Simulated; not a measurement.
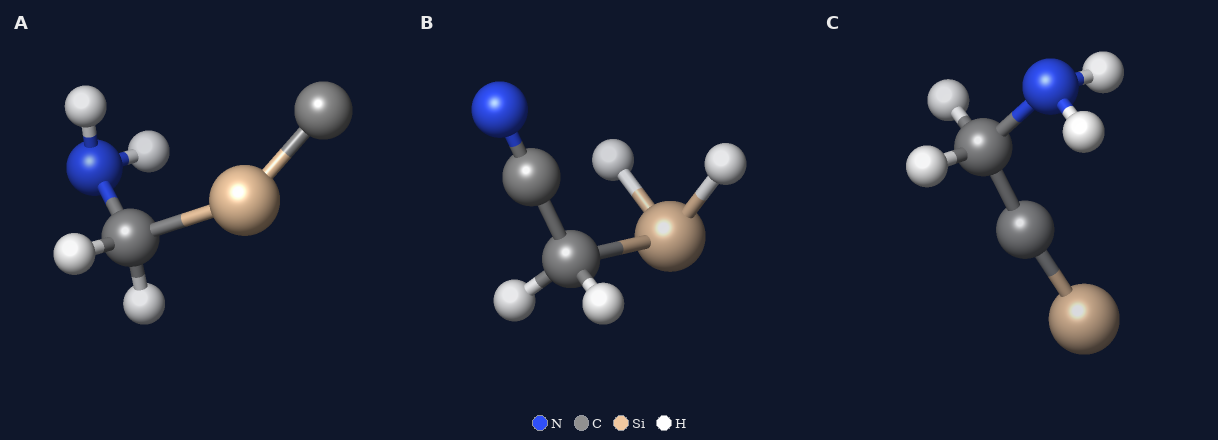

3 stationary structures of one formula. Charge −1, singlet. Geometries: PBE-D4/def2-SVPD. Electronic energies: PBE-D4/def2-SVPD, without zero-point energy. No frequency run is at hand to confirm each as a minimum. Each is one conformer, not always the lowest.

**Which is lowest in energy, and by how much?**

B is lowest (Cs); C lies 142.0 kJ/mol above it (Cs), A lies 398.7 kJ/mol above it (Cs).

Time and hardware: 3 timed runs behind this (inputs of 8 atoms) needed 17 to 28 s of wall time each, on 2 threads of AMD EPYC 7B13. The hosts were shared, so the times are rough. The program was a development build.
